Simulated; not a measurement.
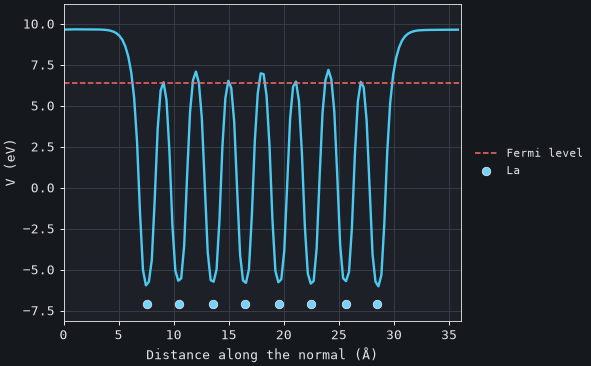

Plane-averaged electrostatic potential energy of an electron across the slab; circles at the bottom mark the heights of the atoms (positions after relaxation).

Input of the run:

```
crystal:
  lattice:
    - [3.7825490763, 0.0, 0.0]
    - [-1.8912745382, 3.2757835912, 0.0]
    - [0.0, 0.0, 36.0676348513]
  atoms:
    - { symbol: La, position: [0.3333333333, 0.6666666667, 0.2079426619] }
    - { symbol: La, position: [0.0, 0.0, 0.2913876157] }
    - { symbol: La, position: [0.6666666667, 0.3333333333, 0.3748325694] }
    - { symbol: La, position: [0.0, 0.0, 0.4582775231] }
    - { symbol: La, position: [0.3333333333, 0.6666666667, 0.5417224769] }
    - { symbol: La, position: [0.0, 0.0, 0.6251674306] }
    - { symbol: La, position: [0.6666666667, 0.3333333333, 0.7086123843] }
    - { symbol: La, position: [0.0, 0.0, 0.7920573381] }
basis:
  ecutwfc: 500
kpoints:
  mp_grid: { grid: [9, 9, 1] }
hamiltonian:
  xc: r2scan
scf:
  occupations: { method: gaussian, width: 0.1 }
output:
  forces: true
  eigenvalues: true
  write_density: true
  write_potential: true
  elf: true
  volumetric_format: npy
relax:
  adjacent_minimum: "off"
  f_tol: 0.02
  max_steps: 60
efield:
  axis: 3
  dipole_correction: true
  ramp_width: 0.04
```

Command:
```bash
dft run input.yaml --threads 8 --pin off --max-ram 14336MiB --backend cpu --events-out ev --progress --plain --runs-dir out
```

**Read off the work function of each face.**

The work function is 3.22 eV on the top face and 3.25 eV on the bottom face. The two vacuum levels nearly agree, so the slab has next to no dipole along its normal.

**How thick are slab and vacuum?**

The outermost atoms are 20.9 Å apart, which leaves 15.2 Å of vacuum in a cell 36.1 Å high.

Cost: the r2SCAN relaxation behind this (8 atoms in its input) took 32 s of wall time on 8 threads of Intel Xeon 6975P-C (Granite Rapids), with a peak memory of 2.5 GiB. The host was shared with other jobs. The program was a development build.
